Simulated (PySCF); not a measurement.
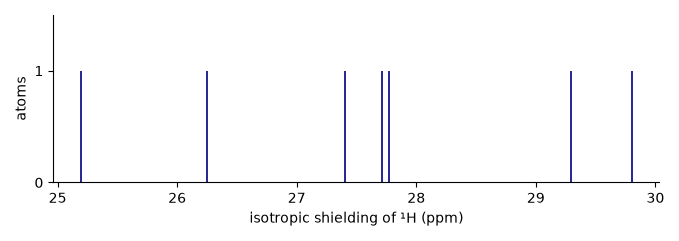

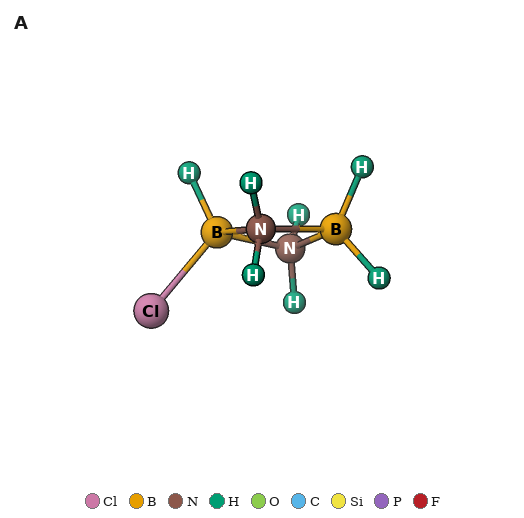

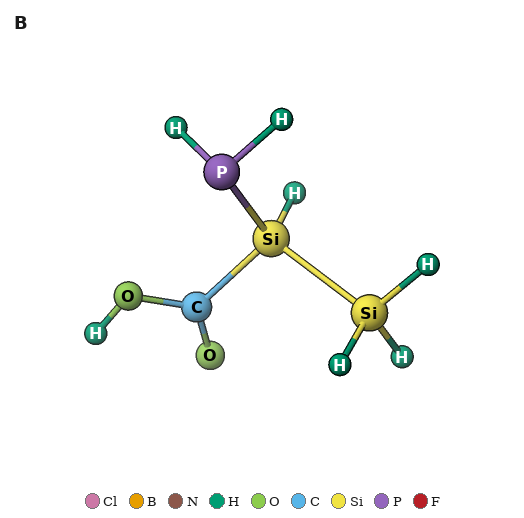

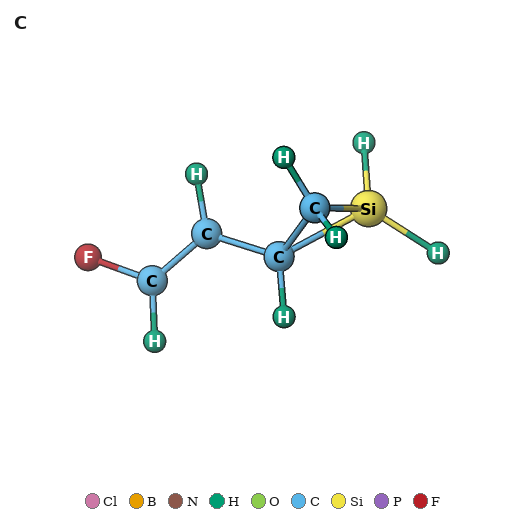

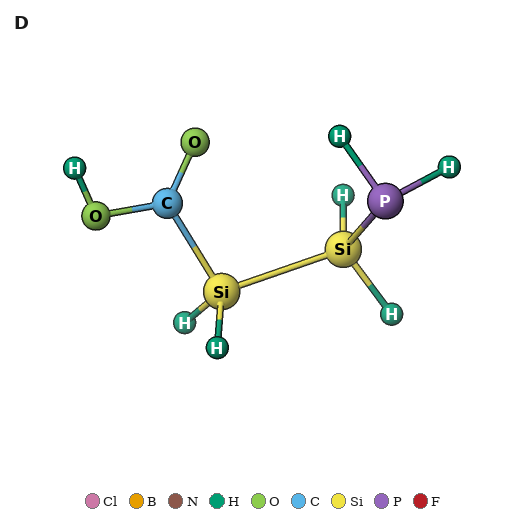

The sticks are computed shieldings of one of the molecules, for one fixed geometry (PBE0-D3(BJ)/def2-SVP) with near-equal lines merged to their mean. Low shielding means a high chemical shift. Method: GIAO PBE0/aug-cc-pVDZ NMR shielding, non-relativistic, gas phase (PySCF 2.14.0).

### Which molecule gives this pattern?

B, `O=C(O)[Si@H]([SiH3])P`. Its 7 H atoms give lines at 25.19, 26.25, 27.40, 27.71, 27.77, 29.30, 29.80 ppm.

Time and hardware: 4 timed runs behind this (PBE0/aug-cc-pVDZ NMR shielding; inputs of 12 to 13 atoms) needed 17 to 32 s of wall time each, on one thread of Arm Neoverse V2. The hosts were shared with other jobs.
